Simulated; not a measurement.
# Where F sits on Ca(111)

F atoms on one face of a Ca(111) slab of four planes, one for every four atoms of the outermost plane. The atoms were relaxed with RPBE. Deeper planes are drawn paler.

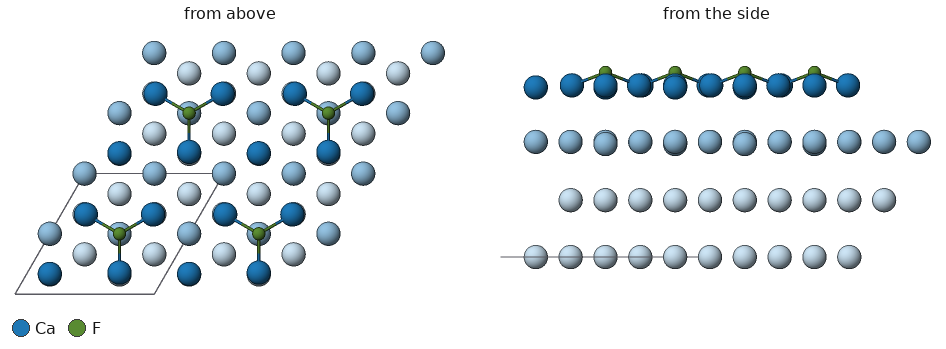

Each F sits in a hollow between three atoms, 0.76 Å above the outermost plane of Ca, with F–Ca distances of 2.31 Å. An atom of the second plane lies straight below, which makes it the hcp hollow. Whether another site would be lower in energy isn't told by this run.

Run time: 9.7 min on 4 threads of Intel Xeon Platinum 8259CL at 2.50GHz (Skylake/Cascade Lake), shared host (relaxation of atoms and DOS, RPBE, Ca16F, 17 atoms, k-mesh 5×5×1, cutoff 420 eV).
